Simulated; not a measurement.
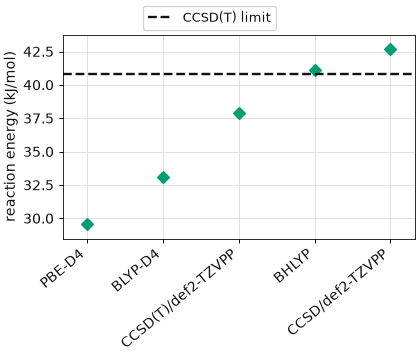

Electronic reaction energy of CH₆BFSi (BC(F)[SiH3]) + HCl (Cl) → CH₃BClF (BC(F)Cl) + SiH₄ ([SiH4]) (SMILES in brackets) at several levels (functionals in def2-TZVPP unless a basis is named), isolated molecules at PBE0-D4 triple-zeta geometries, minima by their frequencies, no zero-point or thermal terms. The line is frozen-core CCSD(T) at the basis limit (MP2 extrapolated from triple and quadruple zeta, plus CCSD(T) less MP2 in a smaller set). No dispersion term is added to BHLYP. The distance of CCSD(T)/def2-TZVPP and CCSD/def2-TZVPP to the limit includes basis error.

What do zero-point energy and temperature add?

Answer. Zero-point change 3.8 kJ/mol; at 298.15 K and 1 bar the CCSD(T) limit plus thermal terms gives an enthalpy of reaction of 42.1 and a free energy of 46.2 kJ/mol (harmonic PBE0-D4 modes, ideal gas).

What range do the values span, the line included?

Answer. From 29.5 kJ/mol (PBE-D4) to 42.7 kJ/mol (CCSD/def2-TZVPP).
